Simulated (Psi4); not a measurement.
**Run report: NH3 (charge +1), single-point calculation**

- system: NH3, charge +1, multiplicity 2, SMILES [NH3+]
- method: B3LYP/6-311+G**, UKS (Psi4 1.11)

The geometry comes from this level: GFN2-xTB.

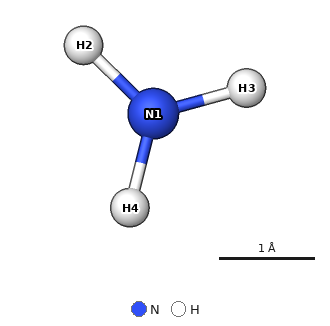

Figure 1. The structure (ball-and-stick view, seen on its broad side; atoms are numbered from 1 in the order of the input). Bond lengths as drawn: H–N 1.03 Å.

Summary

| quantity | value |
| --- | --- |
| outcome | converged |
| total energy | −56.208253 hartree |
| basis functions | 40 |
| ⟨S²⟩ | 0.753 |
| hardware | 1 thread of AMD EPYC (Zen 4), 16 GiB of memory available, shared host |
| wall time | 5.1 s |
| peak memory | 0.48 GiB |

Input (h3n.py)
```python
import psi4

psi4.set_memory(1600000000)
psi4.set_num_threads(1)
psi4.set_output_file('run.log', False)

m = psi4.geometry("""
1 2
N      0.000140    -0.000820    -0.000330
H      0.510700    -0.238750     0.859300
H     -0.995460    -0.239520    -0.089810
H      0.484620     0.479080    -0.769160
symmetry c1
""")

options = {'basis': '6-311+G**', 'reference': 'uks', 'puream': True, 'scf_type': 'cd', 'dft_radial_points': 99, 'dft_spherical_points': 590, 'cholesky_tolerance': 0.001, 'maxiter': 150}
psi4.set_options(options)

result, w = psi4.energy("b3lyp", return_wfn=True)
print(f'total energy {result:.8f} hartree = {result * 27.211386:.5f} eV')
for k, v in sorted(psi4.core.scalar_variables().items()):
    print(f'{k:45s} {v:18.10f}')
```

Run as:
```bash
python h3n.py
```

The program's output
```
:21:29:07,72 INFO     [psi4.driver.driver:534] Return energy(): -56.20825320851263

    h
    h
    h

    -----------------------------------------------------------------------

    Memory:     1.5 GiB
    Threads:    1
                ecpint, einsums, f̶o̶r̶t̶e̶, gauxc, gcp, g̶d̶m̶a̶, geometric, g̶p̶u̶_̶d̶f̶c̶c̶,
                i̶n̶t̶e̶g̶r̶a̶t̶o̶r̶x̶x̶, i̶p̶i̶, libefp, m̶d̶i̶, m̶p̶2̶d̶, m̶r̶c̶c̶, ooo,
                o̶p̶e̶n̶f̶e̶r̶m̶i̶o̶n̶p̶s̶i̶4̶, pcmsolver, p̶s̶i̶4̶f̶o̶c̶k̶c̶i̶, p̶s̶i̶x̶a̶s̶,
                p̶y̶e̶i̶n̶s̶u̶m̶s̶, r̶e̶s̶p̶, s̶i̶m̶i̶n̶t̶, s̶n̶s̶m̶p̶2̶,
                v̶2̶r̶d̶m̶_̶c̶a̶s̶s̶c̶f̶

   => Loading Basis Set <=

    Name: 6-311+G**
    Role: ORBITAL
    Keyword: BASIS

         ---------------------------------------------------------
                                   SCF
                              UKS Reference
                        1 Threads,   1525 MiB Core
         ---------------------------------------------------------

  ==> Geometry <==

    Molecular point group: c1
    Full point group: C1

    Geometry (in Angstrom), charge = 1, multiplicity = 2:

       Center              X                  Y                   Z               Mass
    ------------   -----------------  -----------------  -----------------  -----------------
         N            0.000033147176    -0.000193555831    -0.000078132629    14.003074004430
         H            0.510593147176    -0.238123555831     0.859551867371     1.007825032230
         H           -0.995566852824    -0.238893555831    -0.089558132629     1.007825032230
         H            0.484513147176     0.479706444169    -0.768908132629     1.007825032230

  Running in c1 symmetry.

  Rotational constants: A =     10.56075  B =     10.55503  C =      5.27896 [cm^-1]
  Rotational constants: A = 316603.36146  B = 316431.81272  C = 158259.12757 [MHz]
  Nuclear repulsion =   11.704920460444230

  Charge       = 1
  Multiplicity = 2
  Electrons    = 9
  Nalpha       = 5
  Nbeta        = 4

  ==> Algorithm <==

  SCF Algorithm Type is CD.
  DIIS enabled.
  MOM disabled.
  Fractional occupation disabled.
  Guess Type is SAD.
  Energy threshold   = 1.00e-06
  Density threshold  = 1.00e-06
  Integral threshold = 1.00e-12

  ==> Primary Basis <==

  Basis Set: 6-311+G**
    Blend: 6-311+G**
    Number of shells: 22
    Number of basis functions: 40
    Number of Cartesian functions: 41
    Spherical Harmonics?: true
    Max angular momentum: 2

  ==> DFT Potential <==

   => LibXC <=

    Version 7.1.2

   => Composite Functional: B3LYP <=

    B3LYP Hyb-GGA Exchange-Correlation Functional

    Deriv               =              1
    GGA                 =           TRUE
    Meta                =          FALSE

    Exchange Hybrid     =           TRUE
    MP2 Hybrid          =          FALSE

   => Exchange Functionals <=

    0.0800   Slater exchange
    0.7200         Becke 88

   => Exact (HF) Exchange <=

    0.2000               HF

   => Correlation Functionals <=

    0.1900   Vosko, Wilk & Nusair (VWN5_RPA)
    0.8100   Lee, Yang & Parr

   => LibXC Density Thresholds  <==

    XC_HYB_GGA_XC_B3LYP:  1.00E-15

   => Molecular Quadrature <=

    Radial Scheme          =       TREUTLER
    Pruning Scheme         =           NONE
    Nuclear Scheme         =       TREUTLER

    Blocking Scheme        =         OCTREE
    BS radius alpha        =              1
    Pruning alpha          =              1
    Radial Points          =             99
    Spherical Points       =            590
    Total Points           =         226666
    Total Blocks           =           1682
    Max Points             =            256
    Max Functions          =             40
    Weights Tolerance      =       1.00E-15

  ==> Integral Setup <==

  ==> CDJK: Cholesky-decomposed J/K Matrices <==

    J tasked:                     Yes
    K tasked:                     Yes
    wK tasked:                     No
    Integrals threads:              1
    Memory [MiB]:                 883
    Algorithm:                   Core
    Integral Cache:              NONE
    Schwarz Cutoff:             1E-12
    Cholesky tolerance:      1.00E-03
    No. Cholesky vectors:         110

  Cached 100.0% of DFT collocation blocks in 0.255 [GiB].

  Minimum eigenvalue in the overlap matrix is 7.8189108450E-03.
  Reciprocal condition number of the overlap matrix is 1.3479269862E-03.
    Using symmetric orthogonalization.

  ==> Pre-Iterations <==

  SCF Guess: Superposition of Atomic Densities via on-the-fly atomic UHF (no occupation information).

   -------------------------
    Irrep   Nso     Nmo
   -------------------------
     A         40      40
   -------------------------
    Total      40      40
   -------------------------

  ==> Iterations <==

                        Total Energy        Delta E     RMS |[F,P]|

   @UKS iter SAD:   -56.13743235135050   -5.61374e+01   0.00000e+00
   @UKS iter   1:   -56.16334261142106   -2.59103e-02   8.62322e-03 DIIS/ADIIS
   @UKS iter   2:   -56.15984879738277    3.49381e-03   8.60378e-03 DIIS/ADIIS
   @UKS iter   3:   -56.20810568216267   -4.82569e-02   3.81292e-04 DIIS/ADIIS
   @UKS iter   4:   -56.20824552725234   -1.39845e-04   6.44200e-05 DIIS
   @UKS iter   5:   -56.20825291952650   -7.39227e-06   1.30286e-05 DIIS
   @UKS iter   6:   -56.20825320664935   -2.87123e-07   1.03835e-06 DIIS
   @UKS iter   7:   -56.20825320851263   -1.86328e-09   1.08067e-07 DIIS
  Energy and wave function converged.

  ==> Post-Iterations <==

   Electrons on quadrature grid:
      Nalpha   =    5.0000000062 ; deviation = 6.182e-09
      Nbeta    =    4.0000000040 ; deviation = 4.038e-09
      Ntotal   =    9.0000000102 ; deviation = 1.022e-08

   @Spin Contamination Metric:   3.498665697E-03
   @S^2 Expected:                7.500000000E-01
   @S^2 Observed:                7.534986657E-01
   @S   Expected:                5.000000000E-01
   @S   Observed:                5.000000000E-01

    Orbital Energies [Eh]
    ---------------------

    Alpha Occupied:

       1A    -14.757622     2A     -1.266396     3A     -0.876871
       4A     -0.876831     5A     -0.714768

    Alpha Virtual:

       6A     -0.245265     7A     -0.158043     8A     -0.158017
       9A     -0.111854    10A     -0.100892    11A     -0.100855
      12A     -0.076917    13A      0.228297    14A      0.228392
      15A      0.254605    16A      0.367153    17A      0.367198
      18A      0.419133    19A      0.526965    20A      0.812906
      21A      0.813004    22A      1.089354    23A      1.264788
      24A      1.264993    25A      1.378869    26A      1.520793
      27A      1.742818    28A      1.743059    29A      2.007257
      30A      2.007479    31A      2.186431    32A      2.259667
      33A      2.259709    34A      2.630612    35A      2.661960
      36A      2.662210    37A      3.338998    38A      4.295111
      39A      4.295247    40A     35.112996

    Beta Occupied:

       1A    -14.735508     2A     -1.208474     3A     -0.860652
       4A     -0.860602

    Beta Virtual:

       5A     -0.493125     6A     -0.233609     7A     -0.153005
       8A     -0.152984     9A     -0.100874    10A     -0.100835
      11A     -0.092034    12A     -0.066804    13A      0.229392
      14A      0.229489    15A      0.265974    16A      0.377418
      17A      0.377444    18A      0.483769    19A      0.559959
      20A      0.835336    21A      0.835432    22A      1.084617
      23A      1.265502    24A      1.265705    25A      1.387785
      26A      1.583350    27A      1.742587    28A      1.742827
      29A      2.069066    30A      2.069282    31A      2.194282
      32A      2.261286    33A      2.261328    34A      2.665515
      35A      2.672019    36A      2.672275    37A      3.441916
      38A      4.318001    39A      4.318138    40A     35.136350

    Final Occupation by Irrep:
              A
    DOCC [     4 ]
    SOCC [     1 ]
    NA   [     5 ]
    NB   [     4 ]

  @UKS Final Energy:   -56.20825320851263

   => Energetics <=

    Nuclear Repulsion Energy =             11.7049204604442298
    One-Electron Energy =                 -95.1883913861124000
    Two-Electron Energy =                  33.5049637315092994
    DFT Exchange-Correlation Energy =      -6.2297460143537569
    Empirical Dispersion Energy =           0.0000000000000000
    VV10 Nonlocal Energy =                  0.0000000000000000
    Total Energy =                        -56.2082532085126303

  UHF NO Occupations:
  HONO-2 :    3  A 1.9996843
  HONO-1 :    4  A 1.9988811
  HONO-0 :    5  A 1.0000000
  LUNO+0 :    6  A 0.0011189
  LUNO+1 :    7  A 0.0003157
  LUNO+2 :    8  A 0.0003153
  LUNO+3 :    9  A 0.0000002

Computation Completed

Properties will be evaluated at   0.000000,   0.000000,   0.000000 [a0]

Properties computed using the SCF density matrix

 Multipole Moments:

 ------------------------------------------------------------------------------------
     Multipole            Electronic (a.u.)      Nuclear  (a.u.)        Total (a.u.)
 ------------------------------------------------------------------------------------

 L = 1.  Multiply by 2.5417464519 to convert [e a0] to [Debye]
 Dipole X            :          0.0001210           -0.0004319           -0.0003109
 Dipole Y            :         -0.0008426            0.0025217            0.0016791
 Dipole Z            :         -0.0003316            0.0010179            0.0006863
 Magnitude           :                                                    0.0018404

 ------------------------------------------------------------------------------------

	total time  =          4 seconds =       0.07 minutes
```

Standard output
```
total energy -56.20825321 hartree = -1529.50447 eV
CURRENT ENERGY                                    -56.2082532085
CURRENT REFERENCE ENERGY                          -56.2082532085
DD SOLVATION ENERGY                                 0.0000000000
DFT FUNCTIONAL TOTAL ENERGY                       -56.2082532085
DFT TOTAL ENERGY                                  -56.2082532085
DFT VV10 ENERGY                                     0.0000000000
DFT XC ENERGY                                      -6.2297460144
GRID ELECTRONS ALPHA                                5.0000000062
GRID ELECTRONS BETA                                 4.0000000040
GRID ELECTRONS TOTAL                                9.0000000102
NUCLEAR REPULSION ENERGY                           11.7049204604
ONE-ELECTRON ENERGY                               -95.1883913861
PCM POLARIZATION ENERGY                             0.0000000000
PE ENERGY                                           0.0000000000
SCF ITERATION ENERGY                              -56.2082532085
SCF ITERATIONS                                      7.0000000000
SCF TOTAL ENERGY                                  -56.2082532085
TWO-ELECTRON ENERGY                                33.5049637315
XC GRID RADIAL POINTS                              99.0000000000
XC GRID SPHERICAL POINTS                          590.0000000000
XC GRID TOTAL POINTS                           226666.0000000000
```
